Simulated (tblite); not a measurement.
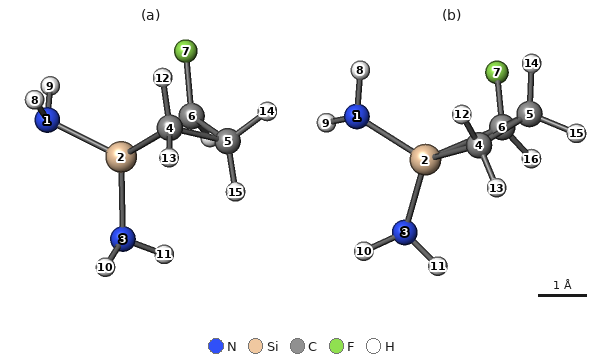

The structure of C3H9FN2Si before (left) and after (right) a relaxation, at one scale.

A ball-and-stick model, seen from a free direction.

Computed with GFN2-xTB geometry optimisation, gas phase (tblite 0.8.0). 

What changed between the two?

Answer. The atom that moves furthest after the best rigid fit is H15 (1.54 Å). Largest moves by element: H 1.54 Å, F 0.92 Å, C 0.59 Å, N 0.48 Å, Si 0.10 Å. Some distances before and after: Si2–C6 1.854 → 1.935 Å, Si2–C4 1.842 → 1.916 Å, Si2–N3 1.781 → 1.722 Å, N1–Si2 1.765 → 1.720 Å. Bond angles that change, for instance: C4–C5–C6 88.8° → 100.6°, N1–Si2–N3 115.4° → 105.7°, Si2–N1–H8 108.4° → 117.6°. Among other motions, torsion angles change about N1–Si2 by about 70°, C4–C5 by about 50°, C5–C6 by about 50°. Over 119 geometry steps the energy falls by 1.335 eV. The run took 2.3 s on 1 thread of Intel(R) Xeon(R) Processor @ 2.50GHz, on a shared host.
